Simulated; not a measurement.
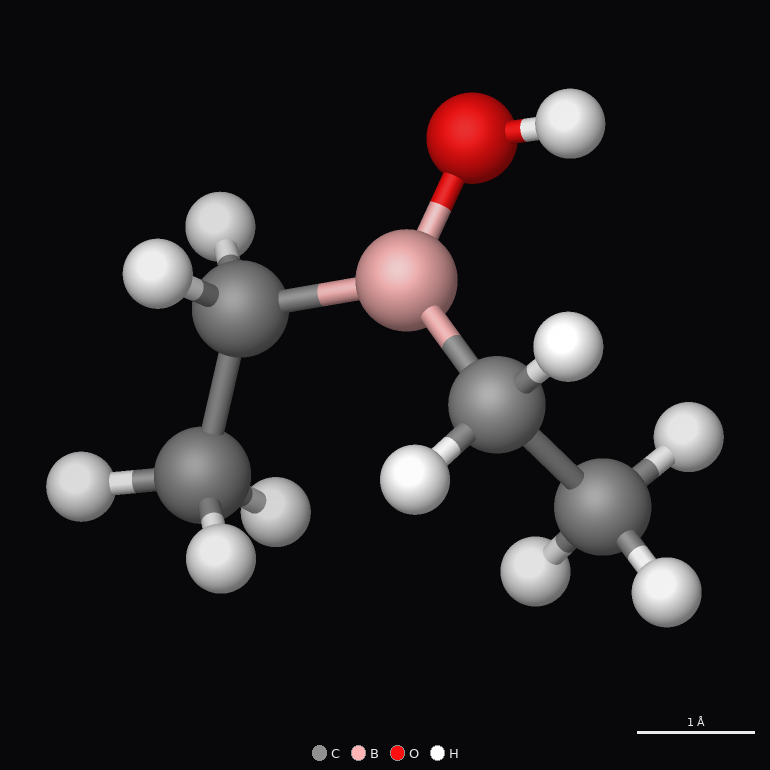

The structure as it stands in the input.

Input file:

```yaml
crystal:
  periodic: [false, false, false]
  atoms:
    - {symbol: C, position_ang: [-0.807127, -0.357827, -1.825917]}
    - {symbol: C, position_ang: [-0.253491, -1.371973, -0.830058]}
    - {symbol: B, position_ang: [0.290161, -0.803849, 0.532224]}
    - {symbol: O, position_ang: [0.128169, -1.607319, 1.624164]}
    - {symbol: C, position_ang: [0.993042, 0.604397, 0.681290]}
    - {symbol: C, position_ang: [-0.026909, 1.698547, 1.023546]}
    - {symbol: H, position_ang: [-1.714120, 0.120269, -1.446460]}
    - {symbol: H, position_ang: [-1.064042, -0.825620, -2.779418]}
    - {symbol: H, position_ang: [-0.086050, 0.436425, -2.037184]}
    - {symbol: H, position_ang: [0.607943, -1.883955, -1.287758]}
    - {symbol: H, position_ang: [-0.983256, -2.164792, -0.636967]}
    - {symbol: H, position_ang: [0.526196, -1.244626, 2.419987]}
    - {symbol: H, position_ang: [1.759404, 0.572221, 1.466644]}
    - {symbol: H, position_ang: [1.512687, 0.878689, -0.242604]}
    - {symbol: H, position_ang: [-0.783249, 1.798054, 0.241512]}
    - {symbol: H, position_ang: [-0.553161, 1.478584, 1.956633]}
    - {symbol: H, position_ang: [0.453803, 2.672765, 1.140385]}
basis:
  gaussian: {orbitals: def2-SVP}
magnetization: {spin_polarized: true, initial_magnetization: 0}
hamiltonian: {xc: {name: r2SCAN}, dispersion: d3bj}
md: {timestep: 0.5 fs, n_steps: 30, ensemble: nve, temperature: 300, initial_velocities: maxwell_boltzmann, seed: 412}
```

Command:

```sh
dft run in.yaml --threads 4 --pin off --events-out ev --progress --plain --max-ram 11315MiB
```

Result (its end):

```
mean field -7042.97654168 eV, -258.8246140059 hartree, gradient 1.7e-5 eV, S^2 0.000000; 1 other end points of the search recorded, 0 dependent functions left out
the calculation of the forces begins
reference -7042.97655463 eV, -258.8246144816 hartree; 24, 24 occupied and 115, 115 virtual orbitals, 1567 factors
md step    30: t =    15.00 fs  T =   151.0 K  F+E_penalty+E_count = -7043.07935215 eV  E_kin = 0.292791 eV  conserved = -7042.78656158 eV  (34 SCF iters)
Total energy: -7043.07936509 eV, -258.8283926965 hartree
Atom 0 at    -0.778361    -0.383753    -1.869776 Å, force     0.264588     0.276502    -0.731584 eV/Å
Atom 1 at    -0.286100    -1.370070    -0.826628 Å, force     1.726773    -0.850541     0.220831 eV/Å
Atom 2 at     0.234421    -0.774737     0.561252 Å, force     0.626237    -0.058929    -1.622538 eV/Å
Atom 3 at     0.152091    -1.616127     1.610274 Å, force    -0.962942    -0.865021    -0.809879 eV/Å
Atom 4 at     0.985343     0.619551     0.662121 Å, force     0.018448     0.006575    -0.066652 eV/Å
Atom 5 at    -0.018957     1.711842     1.069407 Å, force     0.514109     0.231317    -0.033290 eV/Å
Atom 6 at    -1.702177     0.112571    -1.466063 Å, force     0.569403    -0.073684    -0.654051 eV/Å
Atom 7 at    -0.973215    -0.857617    -2.864383 Å, force    -0.399760     0.046828     0.586075 eV/Å
Atom 8 at     0.005495     0.378727    -2.159512 Å, force    -0.648392    -0.296618     0.683107 eV/Å
Atom 9 at     0.621534    -2.030250    -1.200689 Å, force    -1.272826     1.222284     0.452917 eV/Å
Atom 10 at    -1.012719    -2.142233    -0.559250 Å, force    -0.518988    -0.186643    -0.203077 eV/Å
Atom 11 at     0.527278    -1.229963     2.371630 Å, force     0.818869     0.622063     1.750519 eV/Å
Atom 12 at     1.792028     0.521732     1.416141 Å, force    -0.048568     0.215734     0.054697 eV/Å
Atom 13 at     1.499698     0.861479    -0.292819 Å, force    -0.237818    -0.017109     0.154423 eV/Å
Atom 14 at    -0.873092     1.776552     0.374792 Å, force    -0.034531    -0.080185     0.169014 eV/Å
Atom 15 at    -0.349515     1.494721     2.082470 Å, force    -0.646535    -0.168504     0.363207 eV/Å
Atom 16 at     0.401686     2.727156     1.165283 Å, force     0.231933    -0.024069    -0.313719 eV/Å
Dipole moment:     0.129782     0.187779     0.200790 e Å
```

The run converged.
